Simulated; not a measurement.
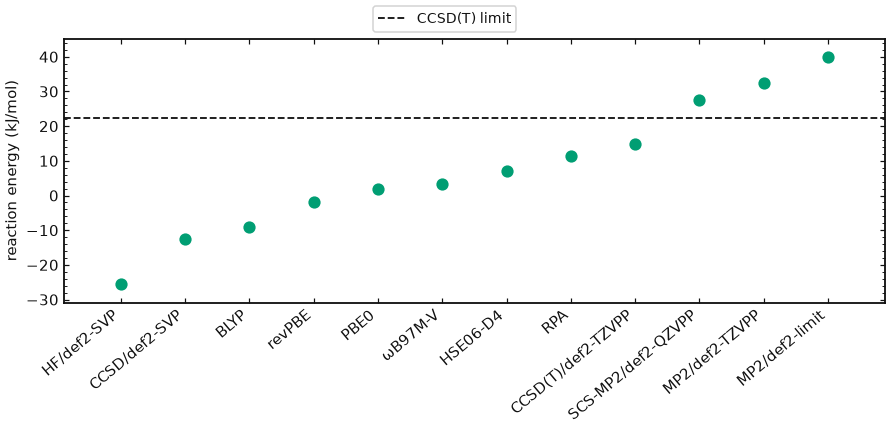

Electronic reaction energy of CHBr₂I (BrC(Br)I) + HF (F) → CHBrFI (FC(Br)I) + HBr (Br) (SMILES in brackets) at several levels (functionals in def2-TZVPP unless a basis is named), isolated molecules at PBE0-D4 triple-zeta geometries, minima by their frequencies, no zero-point or thermal terms. The line is frozen-core CCSD(T) at the basis limit (MP2 extrapolated from triple and quadruple zeta, plus CCSD(T) less MP2 in a smaller set). RPA holds a correlation term that converges slowly with the basis, so part of the distance to the limit is basis error. No dispersion term is added to BLYP, revPBE and PBE0. The distance of HF/def2-SVP, CCSD/def2-SVP, CCSD(T)/def2-TZVPP, SCS-MP2/def2-QZVPP and MP2/def2-TZVPP to the limit includes basis error. Core potentials past Kr. The limit lies 7.6 kJ/mol from CCSD(T)/def2-TZVPP, so the line itself is uncertain by a part of that.

**What range do the values span, the line included?**

From −25.6 kJ/mol (HF/def2-SVP) to 40.0 kJ/mol (MP2/def2-limit).

**Which level comes closest to the line (CCSD(T) limit), and which misses most?**

Closest SCS-MP2/def2-QZVPP (27.5 kJ/mol), against 22.3 kJ/mol; farthest HF/def2-SVP (−25.6 kJ/mol).

Known limits of this run: no scalar relativity up to krypton; outer-core shells are correlated without core-valence functions, which makes the correlated values less sure; spin-orbit coupling is left out, and with I it can shift these values.
